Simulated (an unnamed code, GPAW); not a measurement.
# BN in line between two Rh chains: relaxation, then transmission at several levels, part 2 of 4

Aim: the conductance of BN in line between two Rh chains after relaxation, and whether geometry, basis or functional moves it most.

GPAW 26.7.0 and the unnamed code; unnamed-code plane waves; relaxation of the junction with the lead ends held (the session's first sound run).

So far. Step 2 (Relaxation): The relaxation lowered the energy of the cell by 0.712 eV.

**3. Plane waves, PBE**

A plane-wave run comes first: its basis does not favour the atoms, so it serves as the reference for the orbital bases.

This step: unnamed-code plane waves; Landauer transmission by layers, zero bias (unnamed code).

input.yaml

```yaml
crystal:
  lattice:
    - [9.0, 0.0, 0.0]
    - [0.0, 9.0, 0.0]
    - [0.0, 0.0, 39.425]
  atoms:
    - { symbol: Rh, position: [0.5, 0.5, 0.0291693088] }
    - { symbol: Rh, position: [0.5, 0.5, 0.0875079264] }
    - { symbol: Rh, position: [0.5, 0.5, 0.1458465441] }
    - { symbol: Rh, position: [0.5, 0.5, 0.2041851617] }
    - { symbol: Rh, position: [0.5, 0.5, 0.2625237793] }
    - { symbol: Rh, position: [0.5, 0.5, 0.320862397] }
    - { symbol: Rh, position: [0.5115737717, 0.4731840133, 0.3785494611] }
    - { symbol: Rh, position: [0.4697080551, 0.5854930306, 0.4330587367] }
    - { symbol: B, position: [0.4973199424, 0.5134242475, 0.4799468203] }
    - { symbol: "N", position: [0.5030454737, 0.499304807, 0.5137279869] }
    - { symbol: Rh, position: [0.5027327191, 0.4980535655, 0.5615469276] }
    - { symbol: Rh, position: [0.50622101, 0.4995287766, 0.6181893586] }
    - { symbol: Rh, position: [0.5, 0.5, 0.679137603] }
    - { symbol: Rh, position: [0.5, 0.5, 0.7374762207] }
    - { symbol: Rh, position: [0.5, 0.5, 0.7958148383] }
    - { symbol: Rh, position: [0.5, 0.5, 0.8541534559] }
    - { symbol: Rh, position: [0.5, 0.5, 0.9124920736] }
    - { symbol: Rh, position: [0.5, 0.5, 0.9708306912] }
kpoints:
  mp_grid: { grid: [1, 1, 2] }
hamiltonian:
  xc: pbe
scf:
  occupations: { method: fermi_dirac, width: 0.1 }
output:
  transmission:
    leads: [[0, 1]]
    e_range: [-2, 2]
    de: 0.025
    kmesh: [1, 1]
    reduced_basis: true
  write_potential: true
  write_density: true
  volumetric_format: npy
  elf: true
```

Started as:

```console
$ dft run input.yaml --threads 4 --pin off --max-ram 8192MiB --backend cpu --events-out ev --progress --plain --runs-dir out
```

Numbers of over 12 decimals in the logs are rounded to 6 here.

What it wrote:

```text
[...]
Crystal: 18 atoms, lattice volume = 3193.425 Å³
Basis set: ecut = 420 eV, 62359 PW (Γ)
Bands: 168, of which v1, the nominal top of the filled ones, is band 140 counted from 1 (139 counted from 0)
Symmetry: 1 space group operations
[...]
k-points: 2
[...]
SCF iter   1: F=—  HF=-102934.691970 eV  |F-HF|=—  |Δ(HF+E_count)|=         —  Δρ=2.07e-2  dr2=1.02e2  ethr=1.77e-3  ⟨swp⟩=6.0  Hψ=1260  notcnv=0  defer=1
[...]
SCF iter  13: F=-102933.565105 eV  HF=-102933.565105 eV  |F-HF|=1.18e-8  |Δ(HF+E_count)|=   4.83e-8  Δρ=8.04e-7  dr2=3.26e-8  ethr=3.57e-11  ⟨swp⟩=15.5  Hψ=929  notcnv=0
SCF 1 converged in 13 iterations: F = -102933.565105 eV  dr2 = 3.26e-8
[...]
transmission: 49 of 294 steps passed
transmission: 98 of 294 steps passed
[...]
transmission: 294 of 294 steps passed
WARN: The output density's exchange-correlation potential varies sharply where the density is thin. Do not read a vacuum level from v_tot or v_xc, or from such a field of the output density. On a cell that repeats whose density bears no net charge and no dipole along the vacuum's axis use v_es (v_loc + v_h of the components); under efield.dipole_correction with no amplitude use v_es + v_field, which holds any externa [...]
SCF converged after 13 iterations
Free energy (F): -102933.565105 eV
[...]
Internal energy: -102932.000313 eV  (E = F + TS)
E sigma→0 (E₀):  -102932.782709 eV
Entropy (-TS):   -1.564792 eV (-86.933 meV/atom)
Fermi energy:    -3.346400 eV
[...]
--- Band table (eV) ---
  k-point 0: bands = [... 136 lower, -3.4897, -3.4828, -3.4512, -3.4483, -3.3937, -3.3284, -3.2834, -3.2298, ... 24 higher]
  k-point 1: bands = [... 136 lower, -3.4917, -3.4795, -3.4520, -3.4487, -3.3871, -3.3078, -3.2500, -3.1891, ... 24 higher]
--- Transmission ---
  basis      : 717 plane waves across, 49 finite elements along
  points     : 1, standing for a mesh of 1 x 1
  filling    : by the input's occupations and mesh, since the crystals that have channels conduct as metals do. If one of these is a semiconductor, that mesh has misplaced its level
  energies   : 161 from -2.000000 to 2.000000 eV about the Fermi level, 0.025000 eV apart; the leads are filled to 0.000000 eV, and channels, transmission and decay are at 0.000000 eV
  crystal 0  : Rh1, at the sites [0, 1], period 2.3000 Å, over 27.60 Å; its Hamiltonian steps by up to 10.9 meV
    offset         : up to 0.0000 Å between an atom of the period and one for which it stands
    filled         : 72.4 meV over the level at which it is neutral
    channels       : 4.000000e0 a spin
    conductance    : 3.8812e14 S/m² at 300 K; may be off by some 0.0 % by where its bands' edges are placed, 14.7 % from the distance to neutral
  junction   : crystal 0 to crystal 0, 0.70 to 37.82 Å
    transmission   : 1.310682e0 a spin
    error estimate : 1.825571e-4 a spin from the reduction of the transverse basis, at the most 4.209460e-3 at -1.875000 eV
    conductance    : 1.2546e14 S/m² at 300 K (1.2551e14 on every other energy)
    error estimate : 0.0 % from the energy spacing and 0.0 % from band edges of the leads and from resonances (wavevectors taken as independent; lower de), 0.0 % from the reduction of the transverse basis, 2.4 % from the steps of its leads' Hamiltonians or their offsets (lay more layers), 7.2 % from the distance to neutral
    resistance     : 5.3940e-3 Ω µm² beyond half of each lead's own
```

Wall time 68 s (4 threads of Intel Xeon 6975P-C (Granite Rapids), shared host); peak memory 4.9 GiB; 3.2 min of CPU time.

The column dr2 measures how far the density is from self-consistency, as an energy; F and HF (Harris–Foulkes) agree once it is small.

Numbers from this step:

```yaml
free_energy: -102933.5651 eV
lead_level: 0 eV from the Fermi level
transmission_at_the_fermi_level_one_spin: 1.311
open_channels_of_the_lead_at_the_fermi_level_one_spin: 4
step_of_the_potential_along_the_lead: 10.9 meV
offset_of_the_lead: 0 Å
filling_of_the_lead_less_its_bulk_value_in_size: 72.4 meV
conductance: 1.312 G₀
```

One spin. Transmission, zone mean against energy, zero at the Fermi level:

```
energy (eV)  transmission, zone mean
     -2.000                     1.39
     -1.850                     1.33
     -1.800                     1.32
     -1.600                     1.21
     -1.400                     1.07
     -1.200                     1.18
     -1.000                     1.35
     -0.800                     1.58
     -0.600                     1.31
     -0.400                     1.11
     -0.200                     1.31
     -0.100                     1.50
      0.000                     1.31
      0.200                     1.08
      0.400                    0.922
      0.600                    0.766
      0.800                    0.573
      1.000                    0.348
      1.200                   0.0992
      1.400                   0.0834
      1.600                   0.0759
      1.800                   0.0717
      2.000                   0.0701
```

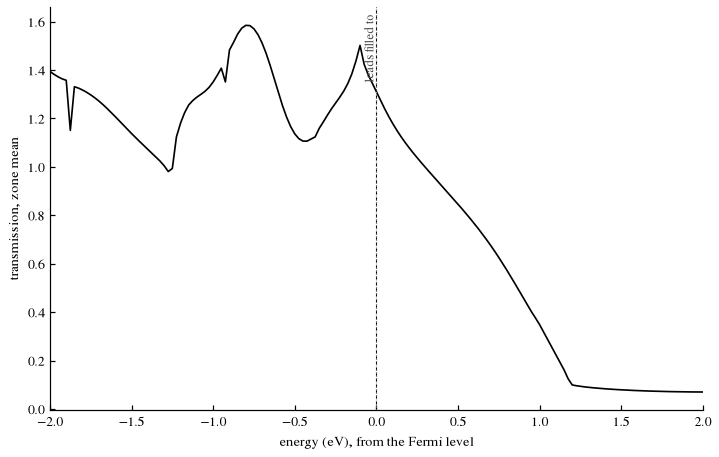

Transmission, zone mean against energy.

One spin. The open channels, zone mean by energy, zero at the Fermi level:

```csv
energy (eV),"open channels, zone mean"
-2.0000,3
-1.7500,3
-1.5000,3
-1.2500,5
-1.0000,5
-0.7500,6
-0.5000,6
-0.2500,6
0.0000,4
0.2500,4
0.5000,4
0.7500,4
1.0000,3
1.2500,1
1.5000,1
1.7500,1
2.0000,1
```

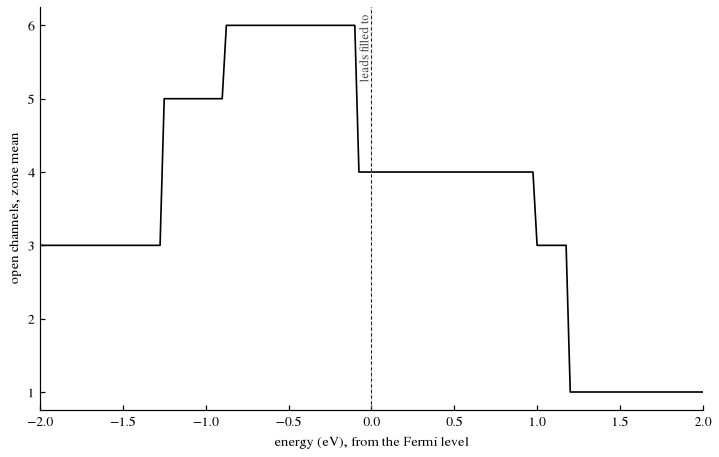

Open channels, zone mean against energy.

Crystal 0, spin -, k parallel (0, 0); distinct values, listed up to 1.5 1/Å. Table of Im kz of the slowest decaying states by energy, zero at the Fermi level:

```
energy (eV)  decay 1 (Å⁻¹)  decay 2 (Å⁻¹)  decay 3 (Å⁻¹)  decay 4 (Å⁻¹)
     -2.000          0.593          0.685          0.686           1.31
     -1.500          0.412          0.413          0.439           1.26
     -1.000          0.182           1.21           1.21           1.25
     -0.500           1.15           1.15           1.20           1.31
      0.000          0.227          0.227           1.10           1.10
      0.500          0.537           1.04           1.04           1.08
      1.000         0.0564          0.686          0.980           1.02
      1.500          0.132          0.132          0.279          0.784
      2.000          0.180          0.180          0.381          0.855
```

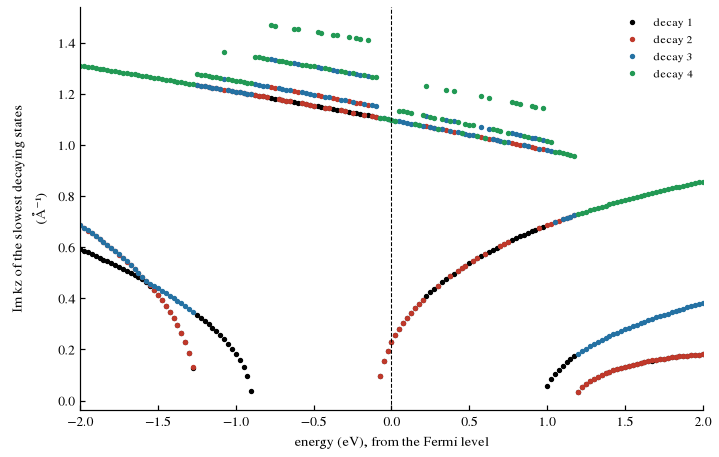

Im kz of the slowest decaying states against energy.

Crystal 0, spin -, k parallel (0, 0). Table of Re kz of states that move upwards by energy, zero at the Fermi level:

```
energy (eV)  channel 1 (Å⁻¹)  channel 2 (Å⁻¹)  channel 3 (Å⁻¹)  channel 4 (Å⁻¹)  channel 5 (Å⁻¹)  channel 6 (Å⁻¹)
     -2.000           -0.720           -0.720            0.678                -                -                -
     -1.500           -0.618           -0.618            0.741                -                -                -
     -1.000           -0.522           -0.522            0.439            0.440            0.808                -
     -0.500           -0.430           -0.430            0.353            0.835            0.835            0.882
      0.000           -0.336           -0.336            0.526            0.972                -                -
      0.500           -0.237           -0.237            0.647             1.09                -                -
      1.000           -0.112           -0.112            0.741                -                -                -
      1.500            0.816                -                -                -                -                -
      2.000            0.881                -                -                -                -                -
```

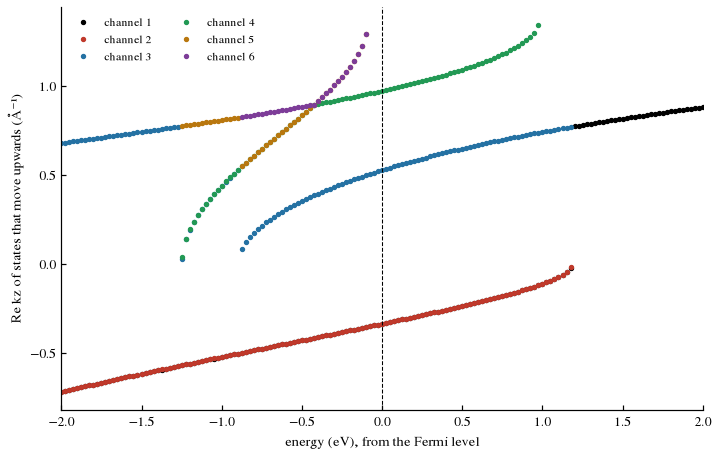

Re kz of states that move upwards against energy.

The electrostatic potential energy of an electron (with the applied field's), less the Fermi level, planar mean oscillates, so the rows of the table below give means over windows of 2.34 Å about each position, cut where the curve ends. Its first 14 maxima inside the range that stand out by 2 % of the span (Å: eV): 2.3: 4.89, 4.7: 4.88, 6.9: 4.88, 9.2: 4.88, 11.5: 4.87, 13.7: 4.82, 16.1: 4.61, 18.1: 4.91, 19.6: 5.08, 20.9: 5.18, 23.2: 4.86, 25.6: 4.97, 27.9: 4.87, 30.2: 4.90. Its first 14 minima: 1.2: 2.93, 3.5: 2.93, 5.7: 2.93, 8.0: 2.91, 10.4: 2.92, 12.7: 2.90, 14.9: 2.83, 17.1: 2.89, 18.8: 4.27, 20.3: 4.57, 22.2: 3.00, 24.4: 2.93, 26.7: 2.95, 29.1: 2.90.

Electrostatic potential energy of an electron (with the applied field's), less the Fermi level, planar mean against z; means over each step:

```csv
z (Å),"electrostatic potential energy of an electron (with the applied field's), less the Fermi level, planar mean (eV)"
1.17,3.96
3.51,3.96
5.85,3.96
8.19,3.95
10.53,3.95
12.87,3.91
15.21,3.79
17.55,3.94
19.89,4.76
22.23,4.02
24.57,3.97
26.91,3.97
29.25,3.95
31.59,3.97
33.93,3.95
36.27,3.96
38.61,3.72
```

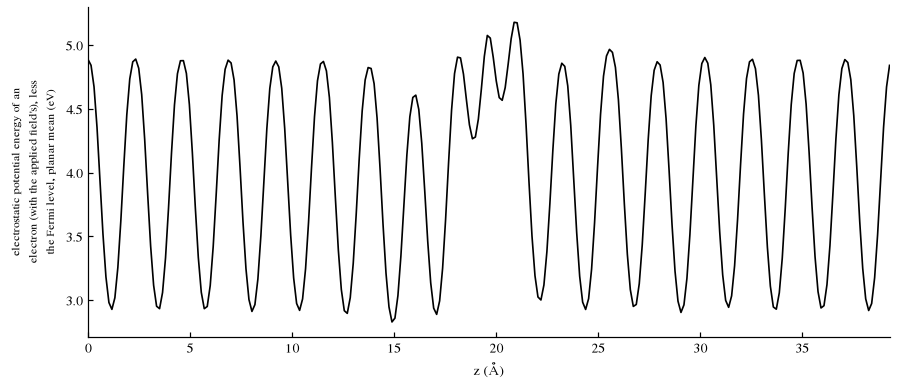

Electrostatic potential energy of an electron (with the applied field's), less the Fermi level, planar mean, plotted against z.

The valence density, planar mean oscillates, so the rows of the table below give means over windows of 2.34 Å about each position, cut where the curve ends. Its first 14 maxima inside the range that stand out by 2 % of the span (Å: e/Å³): 1.2: 0.202, 3.5: 0.200, 5.7: 0.200, 8.0: 0.202, 10.4: 0.203, 12.7: 0.201, 14.9: 0.201, 17.1: 0.199, 20.3: 0.0594, 22.2: 0.201, 24.4: 0.203, 26.7: 0.200, 29.1: 0.202, 31.4: 0.202. Its first 14 minima: 2.3: 0.0220, 4.5: 0.0223, 6.9: 0.0220, 9.2: 0.0218, 11.5: 0.0221, 13.7: 0.0232, 16.1: 0.0248, 19.0: 0.0202, 21.2: 0.0239, 23.2: 0.0240, 25.6: 0.0192, 27.9: 0.0217, 30.2: 0.0221, 32.6: 0.0220.

The valence density, planar mean by z; means over each step:

```
z (Å)  valence density, planar mean (e/Å³)
 1.17                               0.0901
 3.51                               0.0901
 5.85                               0.0901
 8.19                               0.0901
10.53                               0.0902
12.87                               0.0904
15.21                               0.0922
17.55                               0.0901
19.89                               0.0381
22.23                               0.0897
24.57                               0.0895
26.91                               0.0899
29.25                               0.0901
31.59                               0.0902
33.93                               0.0901
36.27                               0.0903
38.61                                0.108
```

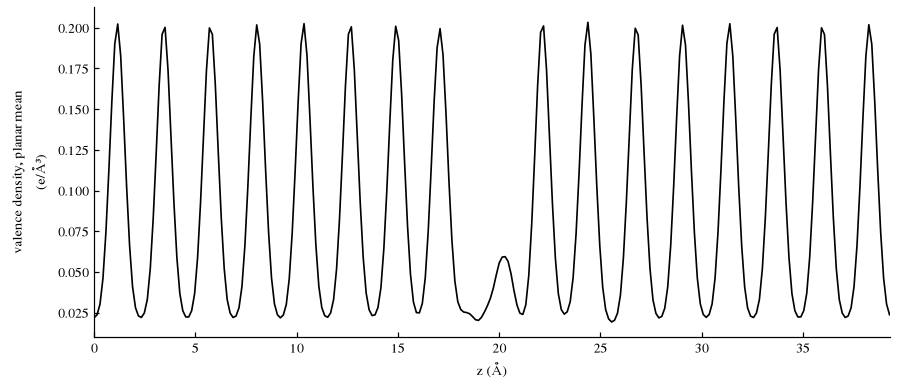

Valence density, planar mean, plotted against z.

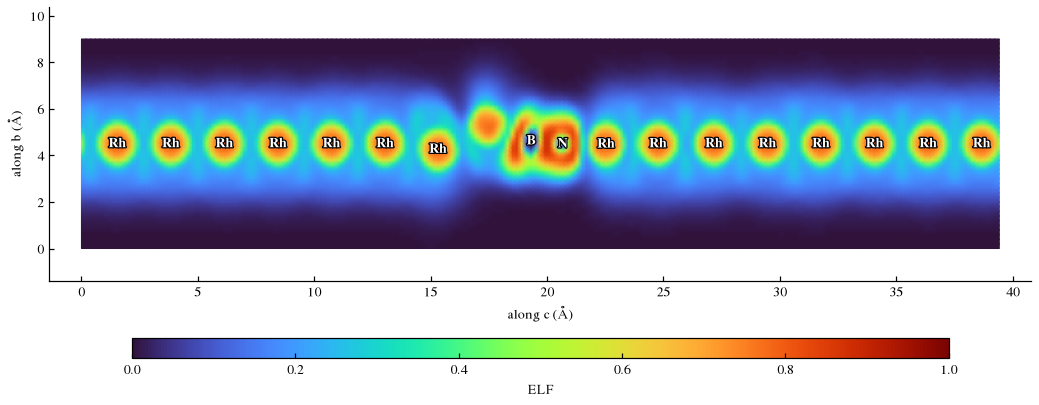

ELF in the cb plane at fractional x = 0.497, with atoms of Rh and B and N within 0.2 Å of it. It is the smooth field of the valence electrons, not physical close to the nuclei.

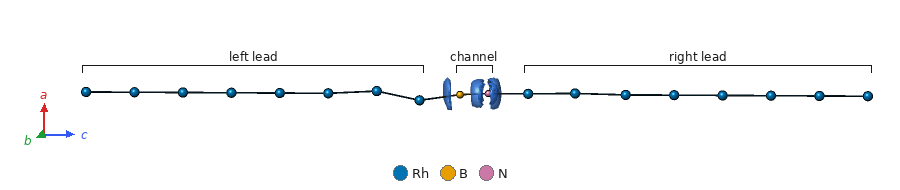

Surface of ELF = 0.79.

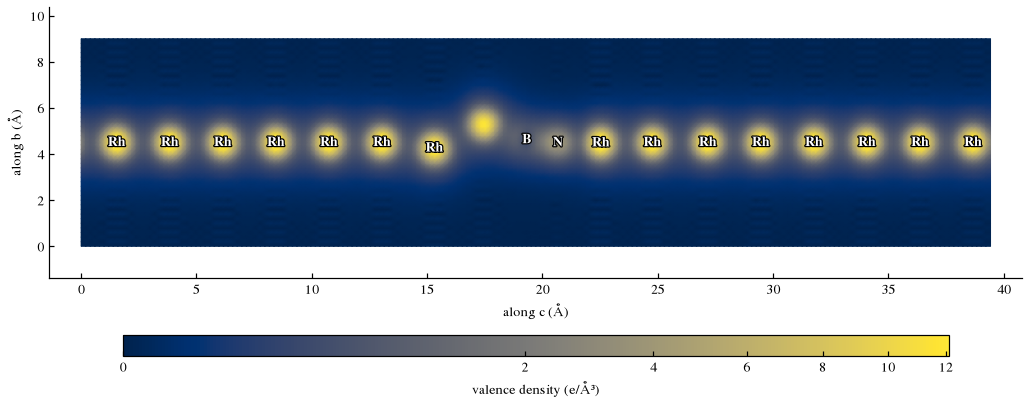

Valence density in the cb plane at fractional x = 0.497, with atoms of Rh and B and N within 0.2 Å of it. It is the smooth field of the valence electrons, not physical close to the nuclei. The colour scale is stretched toward low values.

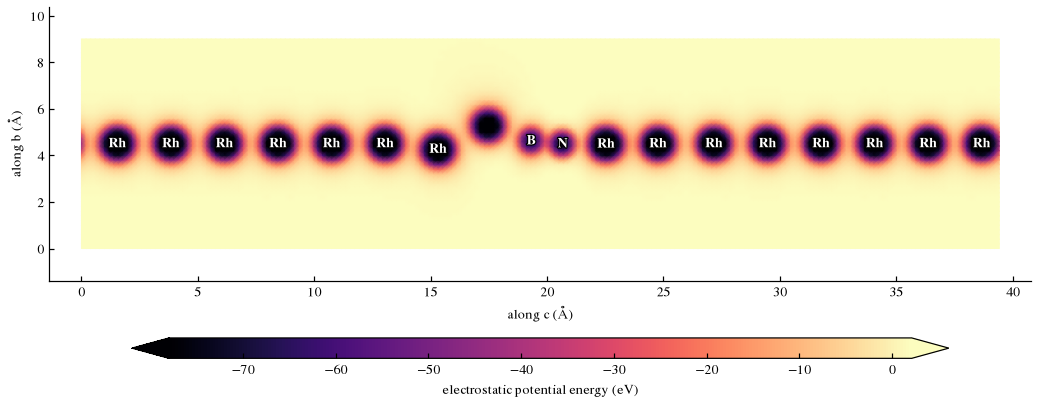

Electrostatic potential energy in the cb plane at fractional x = 0.497, with atoms of Rh and B and N within 0.2 Å of it. With pseudopotentials it is smooth inside the atoms' cores, unlike the true potential.

The largest of the program's own error estimates on the conductance is 7.2 %. T at the Fermi level is 1.31 of 4 open channels a spin.

[end of part 2 of 4]

[Logs are printed without paths, hosts, clocks, repeated set-up lines and the standing remarks that a program may print on its own settings, such as how far it seeks lower states.]

[Hosts, paths, dates, database ids (printed as entryN), source tags and the programs' standing remarks are cut or masked in the printed files.]
